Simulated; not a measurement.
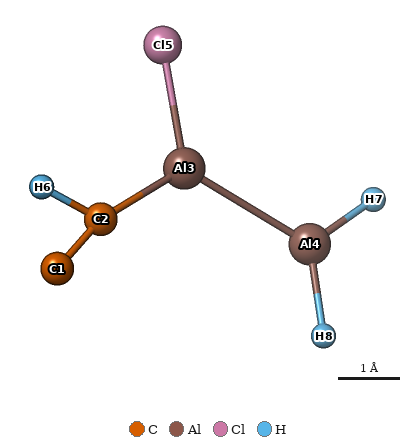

*The starting structure (ball-and-stick view, seen at a tilt; atoms are numbered from 1 in the order of the input). Sticks mark near contacts.*

Bond lengths as drawn: Al–Al 2.58 Å, Al–C 1.93 Å, Al–Cl 2.11 Å, Al–H 1.59 Å, C–C 1.28 Å and C–H 1.19 Å.

C₂H₃Al₂Cl: molecular dynamics (part 1 of 4)

System: C₂H₃Al₂Cl.
Method: RKS PBE0-D4/def2-SVP.

It belongs to a series of runs on one base structure; here: dynamics from the highest image of the converged band. Figures and captions count atoms from 1; the log counts them from 0 in places.

### The input
```yaml
crystal:
  periodic: [false, false, false]
  atoms:
    - { symbol: C, position_ang: [0.177368, 1.080864, 2.746046] }
    - { symbol: C, position_ang: [0.193242, 1.0637, 1.467593] }
    - { symbol: Al, position_ang: [0.13104, 0.551886, -0.395927] }
    - { symbol: Al, position_ang: [-0.329175, -1.86329, -1.18275] }
    - { symbol: Cl, position_ang: [0.47709, 2.163619, -1.717465] }
    - { symbol: H, position_ang: [0.389404, 2.164646, 1.875186] }
    - { symbol: H, position_ang: [-0.450544, -2.18901, -2.735479] }
    - { symbol: H, position_ang: [-0.496224, -3.029515, -0.113105] }
basis:
  gaussian: { orbitals: def2-SVP }
hamiltonian:
  xc: pbe0
  dispersion: d4
md:
  timestep: 0.5
  n_steps: 200
  ensemble: nve
  temperature: 100.0
  initial_velocities: maxwell_boltzmann
  seed: 3700
```

Command:
```bash
dft run input.yaml --threads 2 --pin off --max-ram 3072MiB --backend cpu --events-out ev --progress --plain --runs-dir out
```

### The program's output
```
Engine: dft, x86_64-unknown-linux-gnu
Functional definition: PBE0
  parameter a = 0.25
  parameter kappa = 0.804
  parameter beta = 0.06672455060314922
  exchange = (1 - a)*pbe_x(kappa = kappa, mu = beta*pi^2/3) + a*exact_x
  correlation = pbe_c(beta = beta)
1015 factors; integrals over basis functions are off by at most 4.0e-4 eV
mean field evaluation 1: about -27810.5416 eV, gradient 3.6e1 eV
mean field evaluation 2: about -27808.4402 eV, gradient 4.3e1 eV
mean field evaluation 4: about -27814.3667 eV, gradient 3.9e0 eV
mean field evaluation 8: about -27814.4274 eV, gradient 4.9e-2 eV
mean field -27814.42738826 eV, -1022.1613532224 hartree, gradient 8.7e-5 eV, S^2 0.000000; 0 other end points of the search recorded, 0 dependent functions left out
the calculation of the forces begins
reference -27814.42741924 eV, -1022.1613543612 hartree; 29, 29 occupied and 68, 68 virtual orbitals, 1015 factors
md step     0: t =     0.00 fs  T =   100.0 K  F+E_penalty+E_count = -27814.58803529 eV  E_kin = 0.077556 eV  conserved = -27814.51047929 eV  (25 SCF iters)
these checks for a lower state are left out or cut short: starts, cluster_reference, orbital_swaps, neighbouring_geometries, increment
1015 factors; integrals over basis functions are off by at most 4.0e-4 eV
mean field evaluation 16: about -27814.4038 eV, gradient 3.5e-1 eV
mean field -27814.42653978 eV, -1022.1613220415 hartree, gradient 2.4e-5 eV, S^2 0.000000; 0 other end points of the search recorded, 0 dependent functions left out
the calculation of the forces begins
reference -27814.42657076 eV, -1022.1613231798 hartree; 29, 29 occupied and 68, 68 virtual orbitals, 1015 factors
md step     1: t =     0.50 fs  T =    99.1 K  F+E_penalty+E_count = -27814.58733522 eV  E_kin = 0.076861 eV  conserved = -27814.51047423 eV  (25 SCF iters)
[... from here on the SCF iterations and repeated set-up lines of each step are left out, up to the last step ...]
md step     2: t =     1.00 fs  T =    96.6 K  F+E_penalty+E_count = -27814.58534032 eV  E_kin = 0.074881 eV  conserved = -27814.51045914 eV  (25 SCF iters)
md step     3: t =     1.50 fs  T =    92.6 K  F+E_penalty+E_count = -27814.58228937 eV  E_kin = 0.071854 eV  conserved = -27814.51043573 eV  (25 SCF iters)
md step     4: t =     2.00 fs  T =    87.9 K  F+E_penalty+E_count = -27814.57855075 eV  E_kin = 0.068143 eV  conserved = -27814.51040735 eV  (25 SCF iters)
md step     5: t =     2.50 fs  T =    82.8 K  F+E_penalty+E_count = -27814.57457121 eV  E_kin = 0.064193 eV  conserved = -27814.51037840 eV  (25 SCF iters)
md step     6: t =     3.00 fs  T =    78.0 K  F+E_penalty+E_count = -27814.57080840 eV  E_kin = 0.060455 eV  conserved = -27814.51035326 eV  (25 SCF iters)
md step     7: t =     3.50 fs  T =    73.9 K  F+E_penalty+E_count = -27814.56765924 eV  E_kin = 0.057323 eV  conserved = -27814.51033590 eV  (24 SCF iters)
md step     8: t =     4.00 fs  T =    71.0 K  F+E_penalty+E_count = -27814.56539613 eV  E_kin = 0.055067 eV  conserved = -27814.51032929 eV  (25 SCF iters)
md step     9: t =     4.50 fs  T =    69.4 K  F+E_penalty+E_count = -27814.56412314 eV  E_kin = 0.053789 eV  conserved = -27814.51033428 eV  (25 SCF iters)
md step    10: t =     5.00 fs  T =    68.9 K  F+E_penalty+E_count = -27814.56376271 eV  E_kin = 0.053413 eV  conserved = -27814.51034959 eV  (25 SCF iters)
md step    11: t =     5.50 fs  T =    69.2 K  F+E_penalty+E_count = -27814.56407497 eV  E_kin = 0.053703 eV  conserved = -27814.51037228 eV  (24 SCF iters)
md step    12: t =     6.00 fs  T =    70.0 K  F+E_penalty+E_count = -27814.56470452 eV  E_kin = 0.054307 eV  conserved = -27814.51039781 eV  (25 SCF iters)
md step    13: t =     6.50 fs  T =    70.7 K  F+E_penalty+E_count = -27814.56524700 eV  E_kin = 0.054825 eV  conserved = -27814.51042223 eV  (25 SCF iters)
md step    14: t =     7.00 fs  T =    70.8 K  F+E_penalty+E_count = -27814.56531732 eV  E_kin = 0.054876 eV  conserved = -27814.51044145 eV  (25 SCF iters)
md step    15: t =     7.50 fs  T =    69.8 K  F+E_penalty+E_count = -27814.56461148 eV  E_kin = 0.054159 eV  conserved = -27814.51045275 eV  (25 SCF iters)
md step    16: t =     8.00 fs  T =    67.7 K  F+E_penalty+E_count = -27814.56294851 eV  E_kin = 0.052494 eV  conserved = -27814.51045500 eV  (25 SCF iters)
md step    17: t =     8.50 fs  T =    64.3 K  F+E_penalty+E_count = -27814.56028860 eV  E_kin = 0.049840 eV  conserved = -27814.51044864 eV  (25 SCF iters)
md step    18: t =     9.00 fs  T =    59.7 K  F+E_penalty+E_count = -27814.55672785 eV  E_kin = 0.046293 eV  conserved = -27814.51043522 eV  (25 SCF iters)
md step    19: t =     9.50 fs  T =    54.2 K  F+E_penalty+E_count = -27814.55247439 eV  E_kin = 0.042057 eV  conserved = -27814.51041705 eV  (25 SCF iters)
md step    20: t =    10.00 fs  T =    48.2 K  F+E_penalty+E_count = -27814.54781316 eV  E_kin = 0.037417 eV  conserved = -27814.51039659 eV  (27 SCF iters)
md step    21: t =    10.50 fs  T =    42.2 K  F+E_penalty+E_count = -27814.54306680 eV  E_kin = 0.032691 eV  conserved = -27814.51037615 eV  (24 SCF iters)
md step    22: t =    11.00 fs  T =    36.4 K  F+E_penalty+E_count = -27814.53855896 eV  E_kin = 0.028201 eV  conserved = -27814.51035768 eV  (24 SCF iters)
md step    23: t =    11.50 fs  T =    31.3 K  F+E_penalty+E_count = -27814.53458344 eV  E_kin = 0.024241 eV  conserved = -27814.51034265 eV  (24 SCF iters)
md step    24: t =    12.00 fs  T =    27.1 K  F+E_penalty+E_count = -27814.53138078 eV  E_kin = 0.021049 eV  conserved = -27814.51033197 eV  (24 SCF iters)
md step    25: t =    12.50 fs  T =    24.2 K  F+E_penalty+E_count = -27814.52912195 eV  E_kin = 0.018796 eV  conserved = -27814.51032633 eV  (20 SCF iters)
md step    26: t =    13.00 fs  T =    22.7 K  F+E_penalty+E_count = -27814.52789753 eV  E_kin = 0.017571 eV  conserved = -27814.51032618 eV  (21 SCF iters)
md step    27: t =    13.50 fs  T =    22.4 K  F+E_penalty+E_count = -27814.52771138 eV  E_kin = 0.017380 eV  conserved = -27814.51033150 eV  (21 SCF iters)
md step    28: t =    14.00 fs  T =    23.4 K  F+E_penalty+E_count = -27814.52847927 eV  E_kin = 0.018137 eV  conserved = -27814.51034211 eV  (24 SCF iters)
md step    29: t =    14.50 fs  T =    25.4 K  F+E_penalty+E_count = -27814.53003254 eV  E_kin = 0.019675 eV  conserved = -27814.51035737 eV  (24 SCF iters)
md step    30: t =    15.00 fs  T =    28.0 K  F+E_penalty+E_count = -27814.53212872 eV  E_kin = 0.021753 eV  conserved = -27814.51037620 eV  (24 SCF iters)
md step    31: t =    15.50 fs  T =    31.0 K  F+E_penalty+E_count = -27814.53447031 eV  E_kin = 0.024073 eV  conserved = -27814.51039687 eV  (24 SCF iters)
md step    32: t =    16.00 fs  T =    33.9 K  F+E_penalty+E_count = -27814.53673255 eV  E_kin = 0.026315 eV  conserved = -27814.51041726 eV  (24 SCF iters)
md step    33: t =    16.50 fs  T =    36.3 K  F+E_penalty+E_count = -27814.53859858 eV  E_kin = 0.028164 eV  conserved = -27814.51043463 eV  (24 SCF iters)
md step    34: t =    17.00 fs  T =    37.8 K  F+E_penalty+E_count = -27814.53980067 eV  E_kin = 0.029354 eV  conserved = -27814.51044646 eV  (24 SCF iters)
md step    35: t =    17.50 fs  T =    38.3 K  F+E_penalty+E_count = -27814.54016054 eV  E_kin = 0.029710 eV  conserved = -27814.51045034 eV  (24 SCF iters)
md step    36: t =    18.00 fs  T =    37.6 K  F+E_penalty+E_count = -27814.53962465 eV  E_kin = 0.029179 eV  conserved = -27814.51044517 eV  (24 SCF iters)
md step    37: t =    18.50 fs  T =    35.9 K  F+E_penalty+E_count = -27814.53828410 eV  E_kin = 0.027853 eV  conserved = -27814.51043077 eV  (24 SCF iters)
md step    38: t =    19.00 fs  T =    33.5 K  F+E_penalty+E_count = -27814.53637531 eV  E_kin = 0.025967 eV  conserved = -27814.51040849 eV  (24 SCF iters)
md step    39: t =    19.50 fs  T =    30.8 K  F+E_penalty+E_count = -27814.53425628 eV  E_kin = 0.023875 eV  conserved = -27814.51038175 eV  (24 SCF iters)
md step    40: t =    20.00 fs  T =    28.4 K  F+E_penalty+E_count = -27814.53235680 eV  E_kin = 0.022003 eV  conserved = -27814.51035429 eV  (24 SCF iters)
md step    41: t =    20.50 fs  T =    26.8 K  F+E_penalty+E_count = -27814.53111300 eV  E_kin = 0.020782 eV  conserved = -27814.51033106 eV  (24 SCF iters)
md step    42: t =    21.00 fs  T =    26.5 K  F+E_penalty+E_count = -27814.53089233 eV  E_kin = 0.020576 eV  conserved = -27814.51031641 eV  (21 SCF iters)
md step    43: t =    21.50 fs  T =    27.9 K  F+E_penalty+E_count = -27814.53192644 eV  E_kin = 0.021613 eV  conserved = -27814.51031327 eV  (21 SCF iters)
md step    44: t =    22.00 fs  T =    30.9 K  F+E_penalty+E_count = -27814.53426541 eV  E_kin = 0.023943 eV  conserved = -27814.51032251 eV  (27 SCF iters)
md step    45: t =    22.50 fs  T =    35.4 K  F+E_penalty+E_count = -27814.53776371 eV  E_kin = 0.027421 eV  conserved = -27814.51034279 eV  (21 SCF iters)
md step    46: t =    23.00 fs  T =    40.9 K  F+E_penalty+E_count = -27814.54210142 eV  E_kin = 0.031731 eV  conserved = -27814.51037072 eV  (24 SCF iters)
md step    47: t =    23.50 fs  T =    47.0 K  F+E_penalty+E_count = -27814.54683618 eV  E_kin = 0.036435 eV  conserved = -27814.51040148 eV  (24 SCF iters)
md step    48: t =    24.00 fs  T =    52.9 K  F+E_penalty+E_count = -27814.55147577 eV  E_kin = 0.041045 eV  conserved = -27814.51043065 eV  (24 SCF iters)
md step    49: t =    24.50 fs  T =    58.2 K  F+E_penalty+E_count = -27814.55555383 eV  E_kin = 0.045100 eV  conserved = -27814.51045381 eV  (24 SCF iters)
md step    50: t =    25.00 fs  T =    62.2 K  F+E_penalty+E_count = -27814.55869816 eV  E_kin = 0.048230 eV  conserved = -27814.51046786 eV  (25 SCF iters)
md step    51: t =    25.50 fs  T =    64.7 K  F+E_penalty+E_count = -27814.56067863 eV  E_kin = 0.050207 eV  conserved = -27814.51047153 eV  (25 SCF iters)
md step    52: t =    26.00 fs  T =    65.7 K  F+E_penalty+E_count = -27814.56142886 eV  E_kin = 0.050964 eV  conserved = -27814.51046513 eV  (24 SCF iters)
md step    53: t =    26.50 fs  T =    65.2 K  F+E_penalty+E_count = -27814.56104251 eV  E_kin = 0.050592 eV  conserved = -27814.51045034 eV  (25 SCF iters)
md step    54: t =    27.00 fs  T =    63.6 K  F+E_penalty+E_count = -27814.55974780 eV  E_kin = 0.049318 eV  conserved = -27814.51042980 eV  (25 SCF iters)
md step    55: t =    27.50 fs  T =    61.2 K  F+E_penalty+E_count = -27814.55786672 eV  E_kin = 0.047460 eV  conserved = -27814.51040647 eV  (25 SCF iters)
md step    56: t =    28.00 fs  T =    58.5 K  F+E_penalty+E_count = -27814.55576723 eV  E_kin = 0.045384 eV  conserved = -27814.51038343 eV  (25 SCF iters)
md step    57: t =    28.50 fs  T =    56.0 K  F+E_penalty+E_count = -27814.55381466 eV  E_kin = 0.043451 eV  conserved = -27814.51036335 eV  (24 SCF iters)
md step    58: t =    29.00 fs  T =    54.1 K  F+E_penalty+E_count = -27814.55232869 eV  E_kin = 0.041980 eV  conserved = -27814.51034824 eV  (24 SCF iters)
md step    59: t =    29.50 fs  T =    53.1 K  F+E_penalty+E_count = -27814.55154994 eV  E_kin = 0.041210 eV  conserved = -27814.51033953 eV  (24 SCF iters)
md step    60: t =    30.00 fs  T =    53.2 K  F+E_penalty+E_count = -27814.55161784 eV  E_kin = 0.041280 eV  conserved = -27814.51033777 eV  (24 SCF iters)
md step    61: t =    30.50 fs  T =    54.4 K  F+E_penalty+E_count = -27814.55256117 eV  E_kin = 0.042218 eV  conserved = -27814.51034280 eV  (24 SCF iters)
md step    62: t =    31.00 fs  T =    56.7 K  F+E_penalty+E_count = -27814.55430035 eV  E_kin = 0.043947 eV  conserved = -27814.51035383 eV  (24 SCF iters)
md step    63: t =    31.50 fs  T =    59.7 K  F+E_penalty+E_count = -27814.55665973 eV  E_kin = 0.046290 eV  conserved = -27814.51036961 eV  (24 SCF iters)
md step    64: t =    32.00 fs  T =    63.2 K  F+E_penalty+E_count = -27814.55938791 eV  E_kin = 0.048999 eV  conserved = -27814.51038853 eV  (25 SCF iters)
md step    65: t =    32.50 fs  T =    66.8 K  F+E_penalty+E_count = -27814.56218383 eV  E_kin = 0.051775 eV  conserved = -27814.51040876 eV  (25 SCF iters)
md step    66: t =    33.00 fs  T =    70.0 K  F+E_penalty+E_count = -27814.56472653 eV  E_kin = 0.054298 eV  conserved = -27814.51042834 eV  (25 SCF iters)
md step    67: t =    33.50 fs  T =    72.5 K  F+E_penalty+E_count = -27814.56670695 eV  E_kin = 0.056262 eV  conserved = -27814.51044522 eV  (27 SCF iters)
md step    68: t =    34.00 fs  T =    74.0 K  F+E_penalty+E_count = -27814.56786030 eV  E_kin = 0.057403 eV  conserved = -27814.51045744 eV  (25 SCF iters)
md step    69: t =    34.50 fs  T =    74.2 K  F+E_penalty+E_count = -27814.56799710 eV  E_kin = 0.057534 eV  conserved = -27814.51046331 eV  (25 SCF iters)
md step    70: t =    35.00 fs  T =    72.9 K  F+E_penalty+E_count = -27814.56703008 eV  E_kin = 0.056569 eV  conserved = -27814.51046154 eV  (25 SCF iters)
md step    71: t =    35.50 fs  T =    70.3 K  F+E_penalty+E_count = -27814.56499343 eV  E_kin = 0.054542 eV  conserved = -27814.51045164 eV  (25 SCF iters)
md step    72: t =    36.00 fs  T =    66.6 K  F+E_penalty+E_count = -27814.56204959 eV  E_kin = 0.051616 eV  conserved = -27814.51043408 eV  (25 SCF iters)
md step    73: t =    36.50 fs  T =    62.0 K  F+E_penalty+E_count = -27814.55847955 eV  E_kin = 0.048069 eV  conserved = -27814.51041084 eV  (25 SCF iters)
md step    74: t =    37.00 fs  T =    57.1 K  F+E_penalty+E_count = -27814.55465345 eV  E_kin = 0.044268 eV  conserved = -27814.51038505 eV  (25 SCF iters)
md step    75: t =    37.50 fs  T =    52.4 K  F+E_penalty+E_count = -27814.55098289 eV  E_kin = 0.040623 eV  conserved = -27814.51036001 eV  (24 SCF iters)
md step    76: t =    38.00 fs  T =    48.4 K  F+E_penalty+E_count = -27814.54786310 eV  E_kin = 0.037523 eV  conserved = -27814.51033995 eV  (24 SCF iters)
md step    77: t =    38.50 fs  T =    45.5 K  F+E_penalty+E_count = -27814.54561056 eV  E_kin = 0.035282 eV  conserved = -27814.51032807 eV  (24 SCF iters)
md step    78: t =    39.00 fs  T =    43.9 K  F+E_penalty+E_count = -27814.54441219 eV  E_kin = 0.034086 eV  conserved = -27814.51032638 eV  (24 SCF iters)
md step    79: t =    39.50 fs  T =    43.8 K  F+E_penalty+E_count = -27814.54429446 eV  E_kin = 0.033959 eV  conserved = -27814.51033508 eV  (24 SCF iters)
md step    80: t =    40.00 fs  T =    44.8 K  F+E_penalty+E_count = -27814.54511997 eV  E_kin = 0.034768 eV  conserved = -27814.51035241 eV  (24 SCF iters)
md step    81: t =    40.50 fs  T =    46.7 K  F+E_penalty+E_count = -27814.54661258 eV  E_kin = 0.036237 eV  conserved = -27814.51037567 eV  (24 SCF iters)
md step    82: t =    41.00 fs  T =    49.0 K  F+E_penalty+E_count = -27814.54840303 eV  E_kin = 0.038002 eV  conserved = -27814.51040068 eV  (24 SCF iters)
md step    83: t =    41.50 fs  T =    51.1 K  F+E_penalty+E_count = -27814.55009004 eV  E_kin = 0.039666 eV  conserved = -27814.51042424 eV  (24 SCF iters)
md step    84: t =    42.00 fs  T =    52.7 K  F+E_penalty+E_count = -27814.55129882 eV  E_kin = 0.040857 eV  conserved = -27814.51044231 eV  (24 SCF iters)
md step    85: t =    42.50 fs  T =    53.2 K  F+E_penalty+E_count = -27814.55173626 eV  E_kin = 0.041283 eV  conserved = -27814.51045288 eV  (25 SCF iters)
md step    86: t =    43.00 fs  T =    52.6 K  F+E_penalty+E_count = -27814.55122701 eV  E_kin = 0.040772 eV  conserved = -27814.51045478 eV  (25 SCF iters)
md step    87: t =    43.50 fs  T =    50.7 K  F+E_penalty+E_count = -27814.54973321 eV  E_kin = 0.039285 eV  conserved = -27814.51044801 eV  (25 SCF iters)
md step    88: t =    44.00 fs  T =    47.6 K  F+E_penalty+E_count = -27814.54735494 eV  E_kin = 0.036921 eV  conserved = -27814.51043368 eV  (25 SCF iters)
md step    89: t =    44.50 fs  T =    43.7 K  F+E_penalty+E_count = -27814.54431395 eV  E_kin = 0.033900 eV  conserved = -27814.51041366 eV  (24 SCF iters)
md step    90: t =    45.00 fs  T =    39.4 K  F+E_penalty+E_count = -27814.54092392 eV  E_kin = 0.030533 eV  conserved = -27814.51039045 eV  (27 SCF iters)
md step    91: t =    45.50 fs  T =    35.1 K  F+E_penalty+E_count = -27814.53755100 eV  E_kin = 0.027184 eV  conserved = -27814.51036683 eV  (24 SCF iters)
md step    92: t =    46.00 fs  T =    31.2 K  F+E_penalty+E_count = -27814.53456917 eV  E_kin = 0.024224 eV  conserved = -27814.51034550 eV  (24 SCF iters)
md step    93: t =    46.50 fs  T =    28.3 K  F+E_penalty+E_count = -27814.53231572 eV  E_kin = 0.021987 eV  conserved = -27814.51032915 eV  (24 SCF iters)
md step    94: t =    47.00 fs  T =    26.7 K  F+E_penalty+E_count = -27814.53105043 eV  E_kin = 0.020731 eV  conserved = -27814.51031962 eV  (24 SCF iters)
md step    95: t =    47.50 fs  T =    26.6 K  F+E_penalty+E_count = -27814.53092511 eV  E_kin = 0.020607 eV  conserved = -27814.51031805 eV  (24 SCF iters)
md step    96: t =    48.00 fs  T =    27.9 K  F+E_penalty+E_count = -27814.53196541 eV  E_kin = 0.021641 eV  conserved = -27814.51032452 eV  (24 SCF iters)
md step    97: t =    48.50 fs  T =    30.6 K  F+E_penalty+E_count = -27814.53406846 eV  E_kin = 0.023730 eV  conserved = -27814.51033829 eV  (24 SCF iters)
md step    98: t =    49.00 fs  T =    34.4 K  F+E_penalty+E_count = -27814.53701539 eV  E_kin = 0.026658 eV  conserved = -27814.51035770 eV  (24 SCF iters)
md step    99: t =    49.50 fs  T =    38.8 K  F+E_penalty+E_count = -27814.54049789 eV  E_kin = 0.030117 eV  conserved = -27814.51038047 eV  (24 SCF iters)
md step   100: t =    50.00 fs  T =    43.5 K  F+E_penalty+E_count = -27814.54415509 eV  E_kin = 0.033751 eV  conserved = -27814.51040390 eV  (24 SCF iters)
md step   101: t =    50.50 fs  T =    48.0 K  F+E_penalty+E_count = -27814.54761651 eV  E_kin = 0.037191 eV  conserved = -27814.51042522 eV  (24 SCF iters)
md step   102: t =    51.00 fs  T =    51.7 K  F+E_penalty+E_count = -27814.55054668 eV  E_kin = 0.040105 eV  conserved = -27814.51044182 eV  (25 SCF iters)
md step   103: t =    51.50 fs  T =    54.5 K  F+E_penalty+E_count = -27814.55268626 eV  E_kin = 0.042235 eV  conserved = -27814.51045141 eV  (25 SCF iters)
md step   104: t =    52.00 fs  T =    56.0 K  F+E_penalty+E_count = -27814.55388625 eV  E_kin = 0.043433 eV  conserved = -27814.51045287 eV  (25 SCF iters)
md step   105: t =    52.50 fs  T =    56.3 K  F+E_penalty+E_count = -27814.55412870 eV  E_kin = 0.043683 eV  conserved = -27814.51044568 eV  (25 SCF iters)
md step   106: t =    53.00 fs  T =    55.6 K  F+E_penalty+E_count = -27814.55353285 eV  E_kin = 0.043102 eV  conserved = -27814.51043054 eV  (25 SCF iters)
```

The PBE0-D4/def2-SVP dynamics run behind this (8 atoms in its input) took 5.9 min of wall time on 2 threads of Intel Xeon at 2.8 GHz (Skylake/Cascade Lake), with a peak memory of 0.23 GiB. The host was shared with other jobs. The program was a development build.
